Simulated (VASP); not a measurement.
# SnS monolayer and its bilayer, part 2 of 6

What are the lattice, gap and band positions of SnS monolayer, and what does a second sheet change?

VASP 6.6.1, plane waves and PAW; the level of theory is named at each step.

So far. Step 2 (Relaxing the monolayer): The run ended after 15 ionic steps, 0.148 eV below its first step, once forces and stress met EDIFFG = -0.015.

### 3. A second relaxation

Level of this step: optB86b-vdW; plane waves and PAW (Sn, S) (VASP).

The plane waves were chosen for the start cell, so the relaxation is repeated from its end.

INCAR

```
SYSTEM = SnS
PREC = Normal
ENCUT = 350
EDIFF = 1E-06
NELM = 120
ISMEAR = 0
SIGMA = 0.03
LREAL = .FALSE.
ALGO = Normal
GGA = MK
AGGAC = 0
LUSE_VDW = .TRUE.
PARAM1 = 0.1234
PARAM2 = 1
LASPH = .TRUE.
NBANDS = 16
LORBIT = 11
LWAVE = .FALSE.
LCHARG = .FALSE.
KPAR = 4
IBRION = 2
NSW = 30
ISIF = 3
EDIFFG = -0.015
POTIM = 0.4
IDIPOL = 3
LDIPOL = .TRUE.
DIPOL = 0.5 0.5 0.5
LATTICE_CONSTRAINTS = .TRUE. .TRUE. .FALSE.
```

POSCAR

```
SnS
1.0
    4.1421318310      0.0000000000      0.0000000000
    0.0000000000      4.0561850646      0.0000000000
    0.0000000000      0.0000000000     22.0000000000
Sn S
2 2
Direct
    0.0869687100      0.0000000000      0.5670216501
    0.5869687100      0.5000000000      0.4329783499
    0.5330312900      0.5000000000      0.5498924463
    0.0330312900      0.0000000000      0.4501075537
```

KPOINTS

```
Automatic mesh
0
Gamma
7 8 1
0 0 0
```

Potentials, in the order of the species: Sn and S (PBE family, release 64).

Launch:

```sh
> mpirun -np 4 vasp_std
```

The program printed:

```text
[banner, memory and clock lines left out]
running    4 mpi-ranks, on    1 nodes
 distrk:  each k-point on    1 cores,    4 groups
 distr:  one band on    1 cores,    1 groups

 POSCAR found type information on POSCAR SnS
 POSCAR found :  2 types and       4 ions
 [... a notice as in an earlier step ...]

 [... a notice as in an earlier step ...]

 LDA part: xc-table for (Slater+PW92), standard interpolation
 POSCAR, INCAR and KPOINTS ok, starting setup
 FFT: planning ... GRIDC
 FFT: planning ... GRID_SOFT
 FFT: planning ... GRID
 WAVECAR not read
 entering main loop
       N       E                     dE             d eps       ncg     rms          rms(c)
DAV:   1     0.131364903312E+03    0.13136E+03   -0.49124E+03   640   0.629E+02
DAV:   2     0.103071998778E+02   -0.12106E+03   -0.11490E+03   992   0.132E+02
DAV:   3    -0.965686528571E+01   -0.19964E+02   -0.19775E+02   816   0.644E+01
DAV:   4    -0.102838382551E+02   -0.62697E+00   -0.62430E+00   880   0.141E+01
DAV:   5    -0.102974347557E+02   -0.13597E-01   -0.13594E-01   848   0.212E+00    0.775E+00
DAV:   6    -0.945658785846E+01    0.84085E+00   -0.20351E+00   856   0.679E+00    0.527E+00
DAV:   7    -0.944057189684E+01    0.16016E-01   -0.44409E-01   920   0.315E+00    0.214E+00
DAV:   8    -0.942561495021E+01    0.14957E-01   -0.69145E-02   936   0.126E+00    0.256E-01
DAV:   9    -0.942161896284E+01    0.39960E-02   -0.12291E-02   936   0.552E-01    0.115E-01
DAV:  10    -0.941777528612E+01    0.38437E-02   -0.29422E-03   920   0.236E-01    0.483E-02
DAV:  11    -0.941610066240E+01    0.16746E-02   -0.12260E-03   928   0.135E-01    0.420E-02
DAV:  12    -0.941520584020E+01    0.89482E-03   -0.33036E-04   856   0.881E-02    0.192E-02
DAV:  13    -0.941480053649E+01    0.40530E-03   -0.31224E-04   680   0.927E-02    0.169E-02
DAV:  14    -0.941476433002E+01    0.36206E-04   -0.15440E-04   640   0.931E-02    0.808E-03
DAV:  15    -0.941482384242E+01   -0.59512E-04   -0.89998E-05   640   0.587E-02    0.313E-03
DAV:  16    -0.941491388568E+01   -0.90043E-04   -0.23441E-05   816   0.226E-02    0.224E-03
DAV:  17    -0.941494503363E+01   -0.31148E-04   -0.25996E-06   704   0.713E-03    0.615E-04
DAV:  18    -0.941496697044E+01   -0.21937E-04   -0.21395E-06   696   0.645E-03    0.302E-04
DAV:  19    -0.941497195784E+01   -0.49874E-05   -0.11321E-06   600   0.363E-03    0.146E-04
DAV:  20    -0.941497252375E+01   -0.56591E-06   -0.23690E-07   696   0.174E-03
   1 F= -.94149725E+01 E0= -.94149725E+01  d E =-.941497E+01
 curvature:   0.00 expect dE= 0.000E+00 dE for cont linesearch  0.000E+00
 trial: gam= 0.00000 g(F)=  0.127E-04 g(S)=  0.215E-04 ort = 0.000E+00 (trialstep = 0.100E+01)
 search vector abs. value=  0.342E-04
 reached required accuracy - stopping structural energy minimisation
```

Elapsed: 76 s, on 4 MPI ranks of AMD EPYC 7R43, shared host; peak memory 1.8 GiB.

OUTCAR, selected parts (step 3):

```text
  LATTYP: Found a simple orthorhombic cell.
 ALAT       =     4.0561850646
 B/A-ratio  =     1.0211890644
 C/A-ratio  =     5.4238156419

 Found     20 irreducible k-points:

   ENCUT  =  350.0 eV  25.72 Ry    5.07 a.u.   6.32  6.19 33.56*2*pi/ulx,y,z

   NELECT =      20.0000    total number of electrons

 dipolmoment           0.000000      0.000000      0.000000 electrons x Angstroem

 E-fermi :  -2.2254

 k-point     1 :       0.0000    0.0000    0.0000
  band No.  band energies     occupation
    ...
      6      -5.4918      2.00000
      7      -5.4622      2.00000
      8      -4.0692      2.00000
      9      -4.0459      2.00000
     10      -2.3651      2.00000
     11      -0.9392      0.00000
     12       0.9884      0.00000
     13       1.4214      0.00000
     14       1.9081      0.00000
     15       2.0237      0.00000
    ...

 k-point     2 :       0.1429    0.0000    0.0000
  band No.  band energies     occupation
    ...
      6      -5.3202      2.00000
      7      -5.2200      2.00000
      8      -3.9913      2.00000
      9      -3.5118      2.00000
     10      -2.5410      2.00000
     11      -0.7324      0.00000
     12       0.9438      0.00000
     13       1.3811      0.00000
     14       1.5871      0.00000
     15       1.7718      0.00000
    ...

Total vdW correction in eV:      6.1132097

  Total        0.0465710     -0.0076402      0.0064755      0.0000000      0.0000000      0.0000000
  in kB        0.2018653     -0.0331168      0.0280685      0.0000000      0.0000000      0.0000000
  external PRESSURE =       0.0656057 kB  Pullay stress =       0.0000000 kB

 POSITION                                       TOTAL-FORCE (eV/Angst)
 -----------------------------------------------------------------------------------
      0.36024      0.00000     12.47448        -0.007339      0.000000      0.007433
      2.43130      2.02809      9.52552        -0.007339      0.000000     -0.007433
      2.20789      2.02809     12.09763         0.007339      0.000000     -0.001195
      0.13682      0.00000      9.90237         0.007339      0.000000      0.001195
 -----------------------------------------------------------------------------------
    total drift:                                0.002048      0.000000     -0.000003

  FREE ENERGIE OF THE ION-ELECTRON SYSTEM (eV)
  ---------------------------------------------------
  free  energy   TOTEN  =        -9.4149725237 eV

  energy  without entropy=       -9.4149725237  energy(sigma->0) =       -9.41497252

Total vdW correction in eV:      6.1132111

 vacuum level on the upper side and lower side of the slab         1.918         1.918

[... 8 parts as in an earlier step ...]

[... 6 further parts left out ...]
```

CONTCAR:

```
SnS
   1.00000000000000
     4.1421318310000004    0.0000000000000000    0.0000000000000000
     0.0000000000000000    4.0561850646000002    0.0000000000000000
     0.0000000000000000    0.0000000000000000   22.0000000000000000
  Sn              S
     2     2
Direct
     0.0869687100000007    0.0000000000000000    0.5670216501000027
     0.5869687100000007    0.5000000000000000    0.4329783498999973
     0.5330312899999967    0.5000000000000000    0.5498924462999994
     0.0330312899999967    0.0000000000000000    0.4501075537000006
```

Little changed from the start: no atom moved by 0.005 Å and no cell edge by 0.1 %.

This step gave:

```
electronic cycles : 20
Fermi energy      : -2.225 eV
```

The start already met the threshold, so nothing moved.

### 4. Vacuum level and density of states

A static run writes the electrostatic potential without exchange and correlation (LVHAR), which is flat in the vacuum and gives the level to count from. The dipole correction cancels the field that unlike faces would set up across the vacuum.

INCAR

```
SYSTEM = SnS
PREC = Normal
ENCUT = 350
EDIFF = 1E-06
NELM = 120
ISMEAR = 0
SIGMA = 0.03
LREAL = .FALSE.
ALGO = Fast
GGA = MK
AGGAC = 0
LUSE_VDW = .TRUE.
PARAM1 = 0.1234
PARAM2 = 1
LASPH = .TRUE.
NBANDS = 16
LORBIT = 11
LWAVE = .FALSE.
LCHARG = .TRUE.
IDIPOL = 3
LDIPOL = .TRUE.
DIPOL = 0.5 0.5 0.5
LVHAR = .TRUE.
LVACPOTAV = .TRUE.
NEDOS = 1500
LELF = .TRUE.
```

POSCAR is that of step 3.

KPOINTS is that of step 3.

KPOINTS_OPT

```
Line mode
14
Line-mode
Reciprocal
  0.00000000   0.00000000   0.00000000 GAMMA
 -0.50000000   0.00000000   0.00000000 X

 -0.50000000   0.00000000   0.00000000 X
 -0.50000000  -0.50000000   0.00000000 S

 -0.50000000  -0.50000000   0.00000000 S
  0.00000000  -0.50000000   0.00000000 Y

  0.00000000  -0.50000000   0.00000000 Y
  0.00000000   0.00000000   0.00000000 GAMMA

  0.00000000   0.00000000   0.00000000 GAMMA
 -0.50000000  -0.50000000   0.00000000 S
```

Launch:

```sh
> mpirun -np 4 vasp_std
```

The program printed:

```text
[banner, memory and clock lines left out]
running    4 mpi-ranks, on    1 nodes
 distrk:  each k-point on    4 cores,    1 groups
 distr:  one band on    1 cores,    4 groups

 POSCAR found type information on POSCAR SnS
 POSCAR found :  2 types and       4 ions
 [... a notice as in an earlier step ...]

 [... a notice as in an earlier step ...]

 LDA part: xc-table for (Slater+PW92), standard interpolation
 POSCAR, INCAR and KPOINTS ok, starting setup
 FFT: planning ... GRIDC
 FFT: planning ... GRID_SOFT
 FFT: planning ... GRID
 WAVECAR not read
 entering main loop
       N       E                     dE             d eps       ncg     rms          rms(c)
DAV:   1     0.131364903311E+03    0.13136E+03   -0.49124E+03   640   0.629E+02
DAV:   2     0.103071998773E+02   -0.12106E+03   -0.11490E+03   992   0.132E+02
DAV:   3    -0.965686528606E+01   -0.19964E+02   -0.19775E+02   816   0.644E+01
DAV:   4    -0.102838382555E+02   -0.62697E+00   -0.62430E+00   880   0.141E+01
DAV:   5    -0.102974347560E+02   -0.13597E-01   -0.13594E-01   848   0.212E+00    0.775E+00
RMM:   6    -0.945775930283E+01    0.83968E+00   -0.14511E+00   670   0.493E+00    0.513E+00
RMM:   7    -0.944878039095E+01    0.89789E-02   -0.53345E-01   724   0.310E+00    0.217E+00
RMM:   8    -0.942523863072E+01    0.23542E-01   -0.90473E-02   735   0.157E+00    0.367E-01
RMM:   9    -0.942088096674E+01    0.43577E-02   -0.86273E-03   818   0.571E-01    0.102E-01
RMM:  10    -0.941802905126E+01    0.28519E-02   -0.48300E-03   832   0.327E-01    0.691E-02
RMM:  11    -0.941606551401E+01    0.19635E-02   -0.26065E-03   835   0.218E-01    0.518E-02
RMM:  12    -0.941472847646E+01    0.13370E-02   -0.15087E-03   850   0.184E-01    0.556E-02
RMM:  13    -0.941478853713E+01   -0.60061E-04   -0.48301E-04   798   0.105E-01    0.148E-02
RMM:  14    -0.941478655739E+01    0.19797E-05   -0.23940E-04   800   0.106E-01    0.884E-03
RMM:  15    -0.941480980519E+01   -0.23248E-04   -0.99280E-05   822   0.667E-02    0.403E-03
RMM:  16    -0.941488325331E+01   -0.73448E-04   -0.23566E-05   773   0.265E-02    0.183E-03
RMM:  17    -0.941493054080E+01   -0.47287E-04   -0.14715E-05   739   0.175E-02    0.101E-03
RMM:  18    -0.941496866043E+01   -0.38120E-04   -0.81016E-06   711   0.114E-02    0.879E-04
RMM:  19    -0.941497104004E+01   -0.23796E-05   -0.21917E-06   622   0.513E-03    0.454E-04
RMM:  20    -0.941497222150E+01   -0.11815E-05   -0.36670E-07   573   0.286E-03    0.235E-04
RMM:  21    -0.941497209058E+01    0.13092E-06   -0.27391E-07   528   0.219E-03
|                                                                             |
|           W    W    AA    RRRRR   N    N  II  N    N   GGGG   !!!           |
|           W    W   A  A   R    R  NN   N  II  NN   N  G    G  !!!           |
|           W    W  A    A  R    R  N N  N  II  N N  N  G       !!!           |
|           W WW W  AAAAAA  RRRRR   N  N N  II  N  N N  G  GGG   !            |
|           WW  WW  A    A  R   R   N   NN  II  N   NN  G    G                |
|           W    W  A    A  R    R  N    N  II  N    N   GGGG   !!!           |
|                                                                             |
|     Did not find any points to average over, which means that no vacuum     |
|     field-free region was found. Please increase the size of  your cell     |
|     in the dimension of the dipole correction to obtain accurate            |
|     workfunction values.                                                    |
|                                                                             |

   1 F= -.94149721E+01 E0= -.94149721E+01  d E =-.446534E-11
 Start KPOINTS_OPT (optional k-point list driver)
k-point batch [1-20\70]
       N       E                     dE             ncg
DAV:   1    -0.396505969463E+03   -0.54139E+04      640
DAV:   2    -0.251654645052E+04   -0.21200E+04     1048
DAV:   3    -0.286492269019E+04   -0.34838E+03      816
DAV:   4    -0.287638322348E+04   -0.11461E+02      888
DAV:   5    -0.287657830174E+04   -0.19508E+00      808
DAV:   6    -0.287658604811E+04   -0.77464E-02      936
DAV:   7    -0.287658632240E+04   -0.27429E-03      880
DAV:   8    -0.287658633867E+04   -0.16269E-04      848
DAV:   9    -0.287658633919E+04   -0.52202E-06      640
[...]
k-point batch [61-70\70]
       N       E                     dE             ncg
DAV:   1     0.148083690861E+03   -0.41051E+04      320
DAV:   2    -0.101187890399E+04   -0.11600E+04      432
DAV:   3    -0.118829674115E+04   -0.17642E+03      456
DAV:   4    -0.119371494839E+04   -0.54182E+01      424
DAV:   5    -0.119383955698E+04   -0.12461E+00      432
DAV:   6    -0.119384468256E+04   -0.51256E-02      432
DAV:   7    -0.119384495248E+04   -0.26991E-03      440
DAV:   8    -0.119384496847E+04   -0.15994E-04      424
DAV:   9    -0.119384496939E+04   -0.92227E-06      368
```

Run time: 49 s. Hardware: 4 MPI ranks; peak memory 0.97 GiB.

Parts of OUTCAR (step 4):

```text
 Found     20 irreducible k-points:

   NELECT =      20.0000    total number of electrons

 E-fermi :  -2.2377

 k-point     1 :       0.0000    0.0000    0.0000
  band No.  band energies     occupation
    ...
      6      -5.4917      2.00000
      7      -5.4622      2.00000
      8      -4.0692      2.00000
      9      -4.0458      2.00000
     10      -2.3651      2.00000
     11      -0.9391      0.00000
     12       0.9914      0.00000
     13       1.4214      0.00000
     14       1.9245      0.00000
     15       2.0702      0.00000
    ...

 k-point     2 :       0.1429    0.0000    0.0000
  band No.  band energies     occupation
    ...
      6      -5.3202      2.00000
      7      -5.2199      2.00000
      8      -3.9913      2.00000
      9      -3.5117      2.00000
     10      -2.5409      2.00000
     11      -0.7323      0.00000
     12       0.9445      0.00000
     13       1.3842      0.00000
     14       1.5872      0.00000
     15       1.7719      0.00000
    ...

Total vdW correction in eV:      6.1132087

  Total        0.0463776     -0.0078329      0.0061153      0.0000000      0.0000000      0.0000000
  in kB        0.2010271     -0.0339525      0.0265071      0.0000000      0.0000000      0.0000000
  external PRESSURE =       0.0645272 kB  Pullay stress =       0.0000000 kB

 POSITION                                       TOTAL-FORCE (eV/Angst)
 -----------------------------------------------------------------------------------
      0.36024      0.00000     12.47448        -0.007347      0.000000      0.007442
      2.43130      2.02809      9.52552        -0.007347      0.000000     -0.007442
      2.20789      2.02809     12.09763         0.007347      0.000000     -0.001191
      0.13682      0.00000      9.90237         0.007347      0.000000      0.001191
 -----------------------------------------------------------------------------------
    total drift:                                0.002094      0.000000     -0.000003

  FREE ENERGIE OF THE ION-ELECTRON SYSTEM (eV)
  ---------------------------------------------------
  free  energy   TOTEN  =        -9.4149720906 eV

  energy  without entropy=       -9.4149720906  energy(sigma->0) =       -9.41497209

Total vdW correction in eV:      6.1132147

 vacuum level on the upper side and lower side of the slab         2.368         2.368

[... 11 parts as in an earlier step ...]

[... 5 further parts left out ...]
```

Numbers from this step:

- electronic cycles: 21
- Fermi energy: -2.238 eV
- least gap on mesh and path: 1.376 eV
- least direct gap on mesh and path: 1.426 eV
- vacuum levels: 2.368, 2.368 eV
- ionisation potentials of the upper and lower face: 4.683, 4.683 eV
- electron affinities of the upper and lower face: 3.307, 3.307 eV

The electronic bands at the labelled points (eV, zero at the valence-band top; v1 is the highest filled band, c1 the lowest empty one):

```
point     v4     v3     v2     v1    c1    c2    c3    c4
    Γ  -3.15  -1.75  -1.73  -0.05  1.38  3.31  3.74  4.25
    X  -1.80  -1.80  -0.39  -0.39  1.94  1.94  2.83  2.83
    S  -3.30  -3.30  -1.62  -1.62  3.66  3.66  4.49  4.49
    Y  -1.78  -1.78  -0.48  -0.48  1.89  1.89  2.73  2.73
    Γ  -3.15  -1.75  -1.73  -0.05  1.38  3.31  3.74  4.25
    S  -3.30  -3.30  -1.62  -1.62  3.66  3.66  4.49  4.49
```

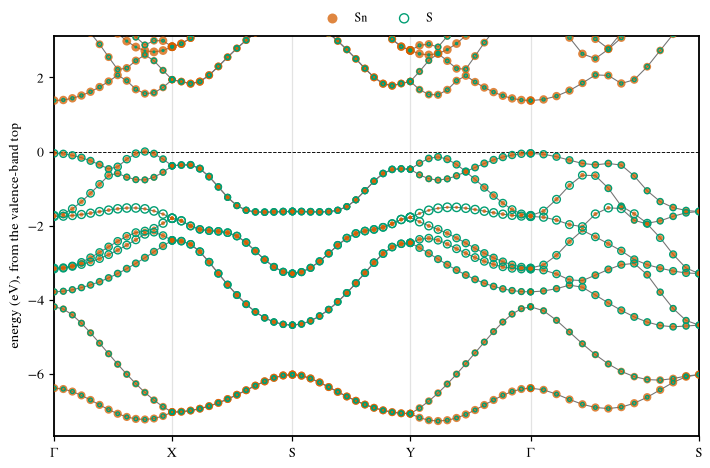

Electronic bands along the path; dots are coloured as in the legend, and their area grows with the weight.

Zero at the Fermi level. Planar average of the electrostatic potential against height:

```
height (Å)  planar average of the electrostatic potential (eV)
         0                                                4.61
         1                                                4.61
         2                                                4.61
         3                                                4.61
         4                                                4.61
         5                                                4.61
         6                                                4.60
         7                                                4.56
         8                                                3.97
         9                                               -3.40
        10                                               -12.2
        11                                                2.29
        12                                               -12.2
        13                                               -3.40
        14                                                3.97
        15                                                4.56
        16                                                4.60
        17                                                4.61
        18                                                4.61
        19                                                4.61
        20                                                4.61
        21                                                4.61
```

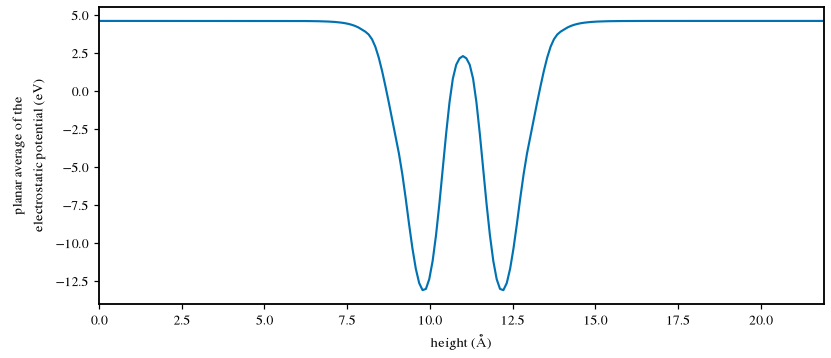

Planar average of the electrostatic potential against height.

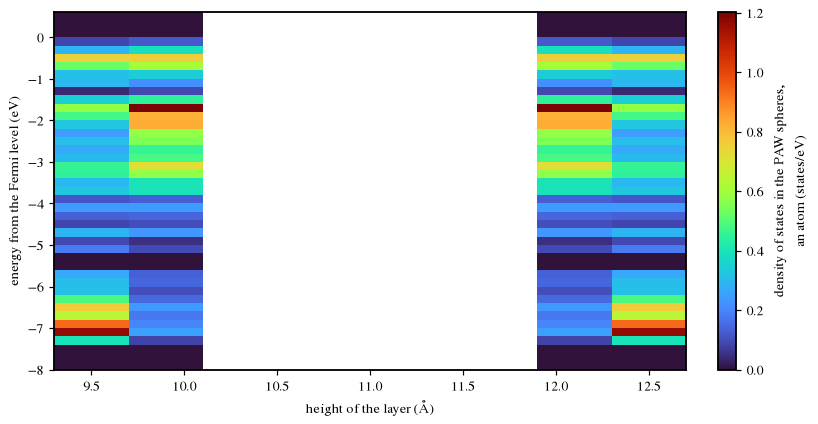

Density of states in the PAW spheres, an atom over height of the layer and energy from the Fermi level.

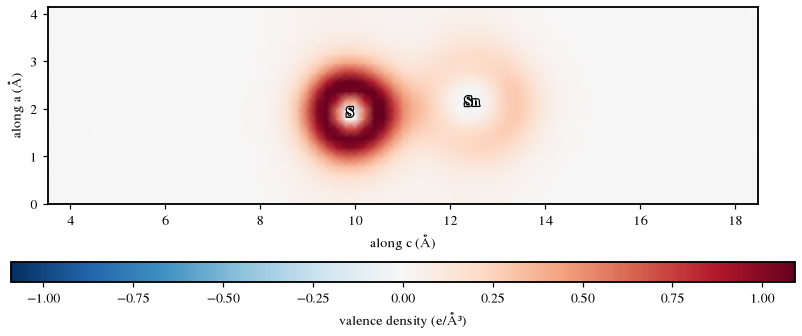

Valence density in the ca plane at fractional y = 0.000, with atoms of Sn and S within 0.2 Å of it. It is the smooth field of the valence electrons, not physical close to the nuclei. The map starts off the cell's origin, so that atoms lie inside it. The far vacuum is left out of the map.

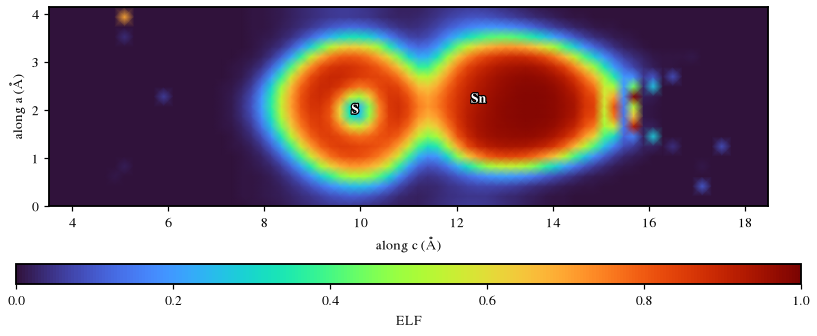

ELF in the ca plane at fractional y = 0.000, with atoms of Sn and S within 0.2 Å of it. It is the smooth field of the valence electrons, not physical close to the nuclei. The map starts off the cell's origin, so that atoms lie inside it. The far vacuum is left out of the map.

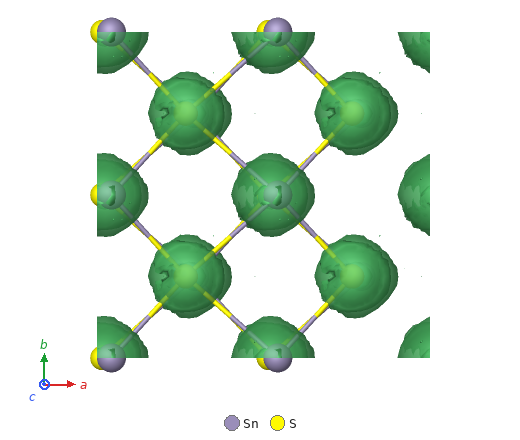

Surface of ELF = 0.85. 2×2×1 cells are drawn.

The map of layer states is cut here 0.5 eV above the Fermi level, so it leaves out the states above that.

The vacuum level lies 4.68 eV above the highest filled level at the upper face; both faces agree, as the slab has next to no dipole.

The program found no field-free point at its default tolerance, but its printed level agrees with the flat part of the planar average.

[end of part 2 of 6]

[Lines on the potential files, build, host, timing and source positions are cut from VASP's logs without a mark.]

[Logs are printed without paths, hosts, clocks, repeated set-up lines and the standing remarks that a program may print on its own settings, such as how far it seeks lower states.]

[Hosts, paths, dates, database ids (printed as entryN), source tags and the programs' standing remarks are cut or masked in the printed files.]

[Runs that stopped without an error message from VASP are left out.]

[In band tables of VASP the shares of atoms and orbitals are scaled to a sum of 1 inside the atoms' spheres.]
